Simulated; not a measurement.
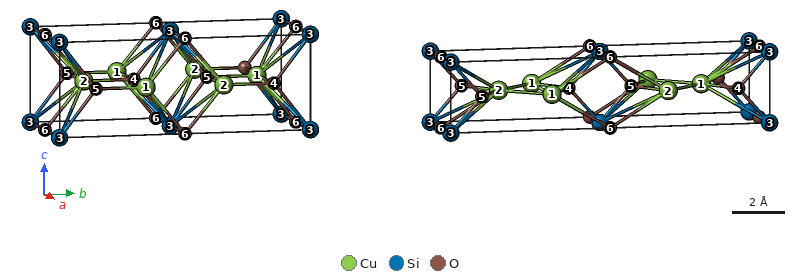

Two geometries of a crystal of Cu2SiO3 (built on the Li2CeO3-65 type type), drawn at one scale. One is the start of a relaxation, the other its converged end. Style: ball-and-stick. Shown: the conventional cell (2 times the calculation's cell), slightly off an axis. Lengths and directions refer to the drawn axes.

The calculation used DFT, PBEsol, plane waves, PAW. Settings: plane-wave cutoff 420 eV; k-point mesh 6 × 6 × 6; occupations fermi dirac; smearing width 0.03 eV; no spin polarisation; cell and atoms relaxed; force threshold 0.01 eV/Å; at most 120 steps.

> Which geometry has the lower energy?

The right one is the relaxed one. The largest moves relative to the cell, 0.61 Å, are those of O4 and O5. O5 goes along −b. Largest moves by element: O 0.61 Å, Cu 0.35 Å. Si stays in place. The drawn cell changes as follows: a 4.719 → 3.308 Å (−29.9 %), b 9.984 → 12.683 Å (+27.0 %), c 3.716 → 2.767 Å (−25.5 %); the volume changes by −33.7 %. Near-neighbour distances that change, for instance: Si3–Si3 3.716 → 2.767 Å, Cu1–O5 1.993 → 2.792 Å, Si3–O6 2.359 → 1.654 Å, Cu1–Cu2 3.028 → 2.385 Å. Bonds break, among them: Cu1–O5 (1.99 → 2.79 Å), Cu2–O4 (1.99 → 2.79 Å). Among the angles between lasting bonds that change: O5–Cu2–O5 175.4° → 114.0°, Cu2–O5–Cu2 175.4° → 114.0°. The space group stays Cmmm (No. 65). The energy falls by 1139 meV per atom in 20 accepted moves (24 points after the start). Largest force component: 0.8 eV/Å at the start, 0.00086 eV/Å at the end. The pressure goes from −26.14 to 0.00 GPa. The line search rejected the trial step at point 12 of the run. The SCF was repeated 3 times at an unchanged geometry on a basis and grid sized afresh for the cell, which shifted the energy by 20.9 meV per atom at most.

Run time: the PBEsol relaxation behind this (6 atoms in its input) needed 3.9 min (wall time) on 2 threads of Arm Neoverse N1, with a peak memory of 0.46 GiB. Command: `dft run input.yaml --threads 2 --pin off --max-ram 2211MiB --backend cpu --events-out ev --progress --plain --runs-dir out`. The host was shared, and the program was a development build.
